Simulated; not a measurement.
**CH₇BOSSi (SMILES CB(S)O[SiH3]): density, localisation and related maps**

The calculation's input:

```
crystal:
  periodic: [false, false, false]
  atoms:
    - {symbol: C, position_ang: [-1.735566, -0.247879, 1.240992]}
    - {symbol: B, position_ang: [-0.445220, -0.459237, 0.380081]}
    - {symbol: S, position_ang: [0.137098, -2.166328, 0.130216]}
    - {symbol: O, position_ang: [0.185930, 0.622805, -0.144083]}
    - {symbol: Si, position_ang: [1.441730, 1.044896, -1.114010]}
    - {symbol: H, position_ang: [-1.509402, 0.406582, 2.089304]}
    - {symbol: H, position_ang: [-2.493875, 0.272177, 0.646235]}
    - {symbol: H, position_ang: [-2.172794, -1.170189, 1.625144]}
    - {symbol: H, position_ang: [1.224586, -1.901323, -0.613522]}
    - {symbol: H, position_ang: [2.124912, 2.202117, -0.491408]}
    - {symbol: H, position_ang: [2.408543, -0.075924, -1.267426]}
    - {symbol: H, position_ang: [0.911258, 1.417103, -2.447524]}
basis:
  gaussian: {orbitals: def2-TZVPP}
hamiltonian: {xc: pbe0, dispersion: d4}
output: {orbitals: {seedname: orbitals}}
```

Command:

```sh
dft run in.yaml --threads 4 --pin off --events-out ev --progress --plain --max-ram 10444MiB
```

Geometry: PBE0-D4/def2-TZVP.

Level of theory: RKS PBE0-D4/def2-TZVPP.

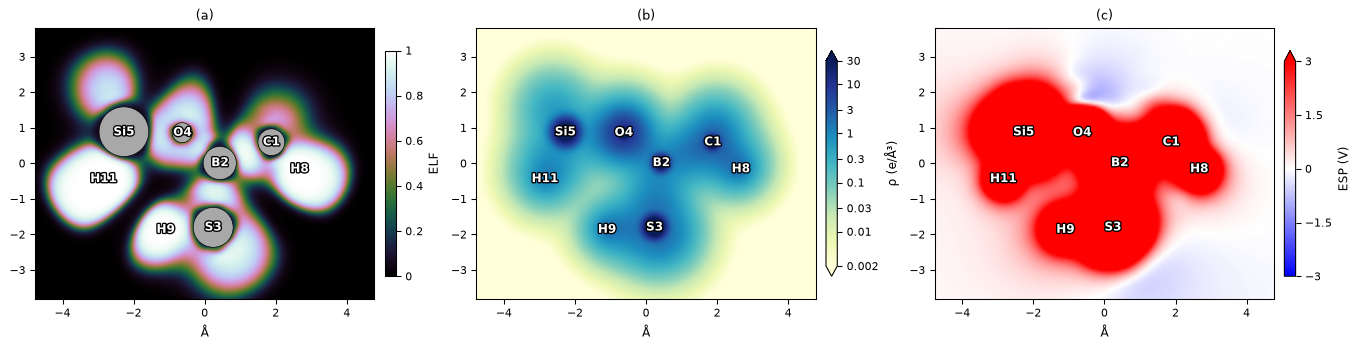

Figure 1. (a) electron localisation function; (b) total electron density; (c) molecular electrostatic potential on the plane of atoms B2, S3 and H9. Grey discs cover the atomic cores in the ELF map.

**Interpret the plot.**

- The plane passes through C, B, S, O, Si and H nuclei.
- B–O (1.36 Å): ρ is about 2.1 e/Å³ halfway; the ELF peaks at about 0.90 between the atoms, as expected for a polar covalent bond.
- C–B (1.57 Å): the density is about 1.5 e/Å³ at the midpoint; the ELF peaks at about 1 between the atoms (a shared electron pair).
- Si–O (1.64 Å): ρ at the midpoint is about 1.2 e/Å³; the ELF peaks at about 0.85 between the atoms, as expected for a polar covalent bond.
- B–S (1.82 Å): ρ is about 1.2 e/Å³ halfway; the ELF peaks at about 0.95 between the atoms; localised, covalent bonding.
- C–H (1.09 Å): ρ is about 2 e/Å³ halfway; the ELF climbs to about 1 towards the hydrogen, as it does in any bond to H (a covalent bond by its length).
- The ELF also peaks beside S3 and O4, away from the bonds: lone-pair regions.
- In this plane, outside the dense part of the molecule, the potential is most negative (−0.9 V) near O4.

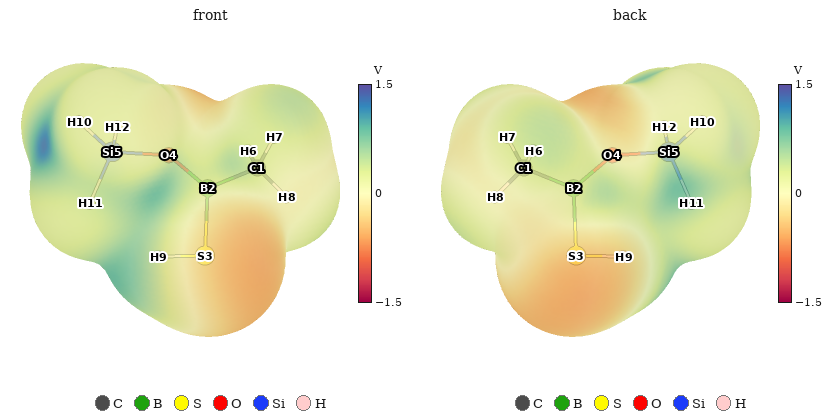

Figure 2. The molecular electrostatic potential painted on the density surface at 0.001 e/bohr³, seen from the front and from behind; red is negative and blue positive.

**Which sites attract a positive test charge, and which a negative one?**

A positive charge is drawn to the negative regions and a negative charge to the positive ones. The most negative region (about −0.6 V) lies over S3, the most positive (about +1.1 V) over Si5.

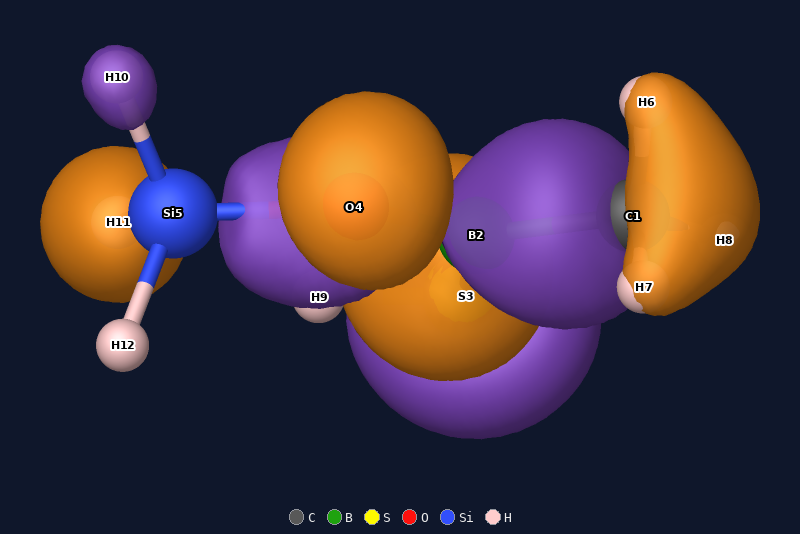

Figure 3. The HOMO−1 at ±0.1 Å⁻³ᐟ² (orange and purple are the two phases), seen from one side.

**What is the character of this orbital?**

Its weight (Hirshfeld) is mainly on S3 (about 30 %), O4 (about 25 %), C1 (about 15 %) and B2 (about 10 %). Its energy is −8.43 eV.

The PBE0-D4/def2-TZVPP single point behind this (12 atoms in its input) needed 3.9 s (wall time) on 4 threads of Arm Neoverse V1. The host was shared with other jobs. The program was a development build.
